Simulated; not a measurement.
**B3LYP/STO-3G run of BrNO (nitrosyl bromide)**

Aim: the energy change on altering one bond length of BrNO (nitrosyl bromide) at B3LYP/STO-3G, from 2 runs. 

The calculation is run with an electronic-structure code.

**1. The system as given**

The species is BrNO (3 atoms), typed as a singlet with charge 0. SMILES: `O=NBr`. The coordinates come from a PBE0-D4/def2-TZVP relaxation.

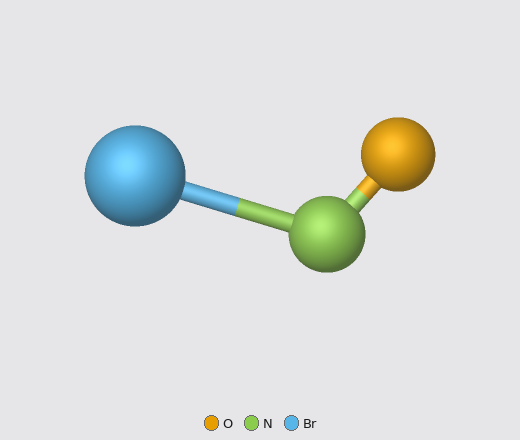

The structure, seen from a chosen angle (oxygen amber, nitrogen green, bromine blue).

**2. A single-point energy at B3LYP/STO-3G**

in.yaml reads:

```yaml
basis:
  gaussian: {orbitals: STO-3G}
crystal:
  periodic: [false, false, false]
  atoms:
    - {symbol: O, position_ang: [0.941780, -0.646800, 0.448530]}
    - {symbol: "N", position_ang: [-0.044940, -0.636480, -0.092930]}
    - {symbol: Br, position_ang: [-0.896840, 1.283280, -0.355590]}
hamiltonian: {xc: {name: B3LYP}}
accuracy: high
```

Started as:

```
dft run in.yaml --threads 1 --pin off --max-ram 3480MiB --events-out events.jsonl --progress --plain --runs-dir runs
```

Log:

```text
Warning: RAYON_NUM_THREADS=1 ignored (pool sized by the plan → 1); use --threads N
Functional definition: B3LYP
  name "B3LYP"
  parameter a0 = 0.2
  parameter ax = 0.72
  parameter ac = 0.81
  exchange = (1 - a0 - ax)*slater_x + ax*b88_x + a0*exact_x
  correlation = (1 - ac)*vwn_rpa_c + ac*lyp_c
394 factors; integrals over basis functions are off by at most 4.4e-8 eV
mean field evaluation 1: about -72763.0530 eV, gradient 1.9e1 eV
mean field evaluation 2: about -72703.5270 eV, gradient 8.1e1 eV
mean field evaluation 4: about -72765.9475 eV, gradient 4.6e0 eV
mean field evaluation 8: about -72766.0758 eV, gradient 7.4e-2 eV
mean field evaluation 16: about -72766.0690 eV, gradient 2.9e-6 eV
mean field -72766.06898883 eV, -2674.1037127266 hartree, gradient 2.8e-8 eV, S^2 0.000000; 0 other end points of the search recorded, 0 dependent functions left out
reference -72766.06900926 eV, -2674.1037134773 hartree; 25, 25 occupied and 3, 3 virtual orbitals, 394 factors
Total energy: -72766.06900926 eV, -2674.1037134773 hartree
```

It took 1.9 s on 1 thread of Intel Xeon Platinum 8375C at 2.90GHz (Ice Lake), shared host; peak memory 0.11 GiB.

**3. The distorted shape**

job.yaml reads:

```yaml
crystal:
  periodic: [false, false, false]
  atoms:
    - {symbol: O, position_ang: [1.154751, -1.126730, 0.514194]}
    - {symbol: N, position_ang: [0.168031, -1.116410, -0.027266]}
    - {symbol: Br, position_ang: [-0.896840, 1.283280, -0.355590]}
basis:
  gaussian: {orbitals: STO-3G}
accuracy: high
hamiltonian: {xc: {name: B3LYP}}
```

Started as:

```
dft run job.yaml --threads 1 --pin off --max-ram 3480MiB --events-out events.jsonl --progress --plain --runs-dir runs
```

Log, shortened:

```text
Warning: RAYON_NUM_THREADS=1 ignored (pool sized by the plan → 1); use --threads N
[... 7 set-up lines as earlier in the session ...]
378 factors; integrals over basis functions are off by at most 6.8e-8 eV
mean field evaluation 1: about -72759.1209 eV, gradient 1.9e1 eV
mean field evaluation 2: about -72672.1781 eV, gradient 4.2e1 eV
mean field evaluation 4: about -72761.9734 eV, gradient 1.5e1 eV
mean field evaluation 8: about -72761.9417 eV, gradient 1.5e1 eV
mean field evaluation 16: about -72764.9761 eV, gradient 2.5e-6 eV
mean field -72764.97613219 eV, -2674.0635509858 hartree, gradient 1.2e-8 eV, S^2 0.000000; 0 other end points of the search recorded, 0 dependent functions left out
reference -72764.97615403 eV, -2674.0635517883 hartree; 25, 25 occupied and 3, 3 virtual orbitals, 378 factors
Total energy: -72764.97615403 eV, -2674.0635517883 hartree
```

It took 2 s on 1 thread of Intel Xeon Platinum 8375C at 2.90GHz (Ice Lake), shared host; peak memory 0.11 GiB.

**4. Results**

At B3LYP/STO-3G:

```
                                                          quantity           value
                                         first shape: total energy  -2674.10371 Eh
                                     distorted shape: total energy  -2674.06355 Eh
energy change with the N2–Br3 bond stretched from 2.117 to 2.646 Å        1.093 eV
```

What this shows: One bond (distorted shape) is far stretched, which a spin-restricted single reference describes badly; a broken-symmetry solution may lie lower. With the N2–Br3 bond stretched from 2.117 to 2.646 Å the energy rises by 1.09 eV (25 kcal/mol). The first shape isn't relaxed at this level, so the change isn't measured from a minimum.
